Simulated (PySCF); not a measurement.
## N²⁺: atomic calculation

N²⁺, configuration 1s2 2s1 2p1 3s1, multiplicity 4. Computed at this level: unrestricted HSE06, ANO-RCC-VTZP, spin-free X2C-1e, Gaussian nucleus (PySCF).

**Input file**
```python
from pyscf import gto, scf, dft, mp, cc
import basis_set_exchange as bse
mol = gto.M(atom="N 0 0 0", charge=2, spin=3, symmetry="D2h",
            basis=gto.basis.parse(bse.get_basis("ANO-RCC-VTZP", elements=["N"], fmt="nwchem")),
            nucmod="G")
mf = dft.UKS(mol, xc="HSE06").sfx2c1e()
mf.irrep_nelec = {'Ag': (3, 1), 'B2u': (1, 0)}
mf.kernel()
```

The script is an equivalent of what the driver set up; the driver started from orbitals of its own, so the log can be shorter than this script's would be, and it computed the properties (radii, ⟨L²⟩, response) afterwards. It held the occupations shell by shell, which the script's counts by irreducible representation don't always enforce.

**Output (extracts)**
```
damping factor = 0
level_shift factor = 0
DIIS = <class 'pyscf.scf.diis.CDIIS'>
diis_start_cycle = 1
diis_space = 10
diis_damp = 0
SCF conv_tol = 1e-09
SCF conv_tol_grad = None
number electrons alpha = 4  beta = 1
XC functionals = HSE06
    J. Heyd, G. E. Scuseria, and M. Ernzerhof.,  J. Chem. Phys. 118, 8207 (2003)
    J. Heyd, G. E. Scuseria, and M. Ernzerhof.,  J. Chem. Phys. 124, 219906 (2006)
    A. V. Krukau, O. A. Vydrov, A. F. Izmaylov, and G. E. Scuseria.,  J. Chem. Phys. 125, 224106 (2006)
cycle= 1 E= -51.6304398192989  delta_E= -0.0016  |g|= 0.00462  |ddm|= 0.0415
cycle= 2 E= -51.6304673271438  delta_E= -2.75e-05  |g|= 0.000889  |ddm|= 0.00996
cycle= 3 E= -51.6304692172507  delta_E= -1.89e-06  |g|= 0.000103  |ddm|= 0.00319
cycle= 4 E= -51.6304692479285  delta_E= -3.07e-08  |g|= 4.84e-06  |ddm|= 0.000446
cycle= 5 E= -51.6304692479855  delta_E= -5.7e-11  |g|= 8.89e-08  |ddm|= 1.97e-05
converged SCF energy = -51.6304692479855  <S^2> = 3.7500033  2S+1 = 4.0000017
```

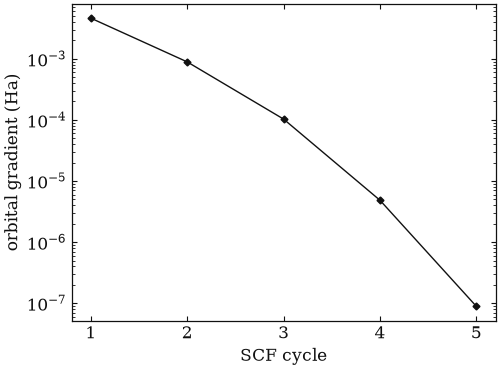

*Convergence: orbital gradient against the SCF cycle.*

The residual falls at every step. It goes from 0.0046 to 8.9×10⁻⁸ in 5 steps.

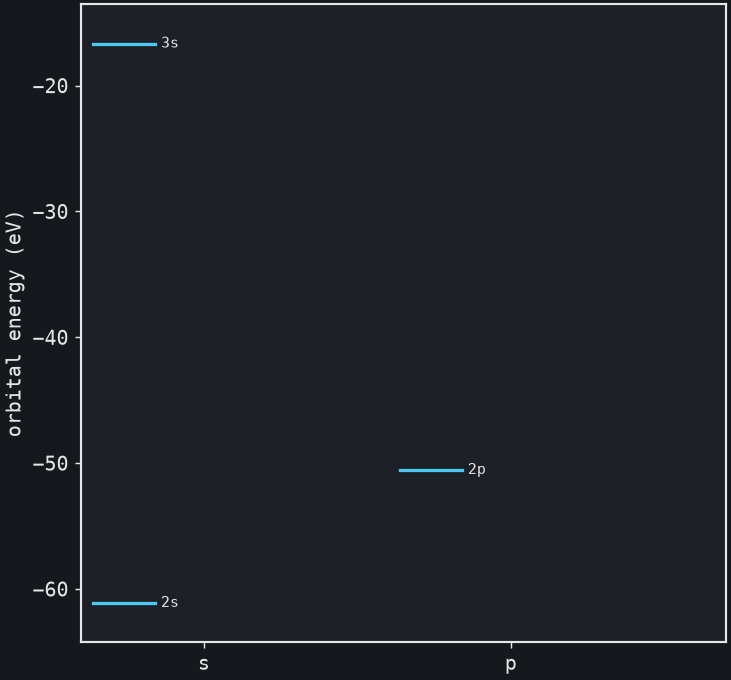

*Orbital energies of the mean field, from the top down to −61.1 eV, by angular momentum, α spin at the left of each column and β at the right; ×n counts the orbitals under one label. Empty levels that the record names by l alone aren't drawn.*

The highest filled orbital is 3s α at −16.7 eV, the lowest empty one p α at −45.2 eV.

**Key numbers**

| quantity | value |
| --- | --- |
| outcome | converged |
| total energy | −51.630469 hartree |
| ⟨S²⟩ | 3.750 |
| ⟨L²⟩ | 2.01 |
| SCF iterations | 5 |
| hardware | 1 CPU thread, shared host |
| CPU time | 0.9 s (integrals apart) |

**Notes**

The driver held the occupations shell by shell, and empty p levels lie below the filled 3s. This is not the ground configuration of the species.
